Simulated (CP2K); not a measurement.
# Trifluoromethylacetaldehyde: bond lengths and angles

Trifluoromethylacetaldehyde (C₃H₃F₃O), its geometry optimised with PBE in CP2K. Hydrogen atoms carry no label.

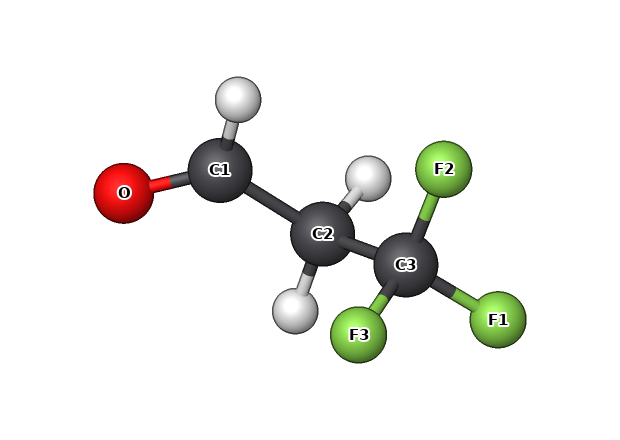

The atoms other than hydrogen don't lie in one plane. Among the bonds without hydrogen the shortest is an O–C bond with 1.214 Å, the longest a C–C bond with 1.516 Å. The four neighbours of C3 form a tetrahedron.

| bond | length (Å) |
| --- | --- |
| O–C1 | 1.214 |
| C1–C2 | 1.516 |
| C2–C3 | 1.511 |
| C3–F1 | 1.367 |
| C3–F2 | 1.376 |
| C3–F3 | 1.374 |

```
   angle  degrees
 O–C1–C2    122.3
C1–C2–C3    112.4
C2–C3–F1    110.5
C2–C3–F2    111.0
C2–C3–F3    112.3
F1–C3–F2    108.2
F1–C3–F3    107.7
F2–C3–F3    107.0
```

Run time: 5.9 min on 2 threads of Arm Neoverse V1, shared host (CP2K, relaxation, PBE, C3H3F3O, 10 atoms, basis TZV2P-MOLOPT).
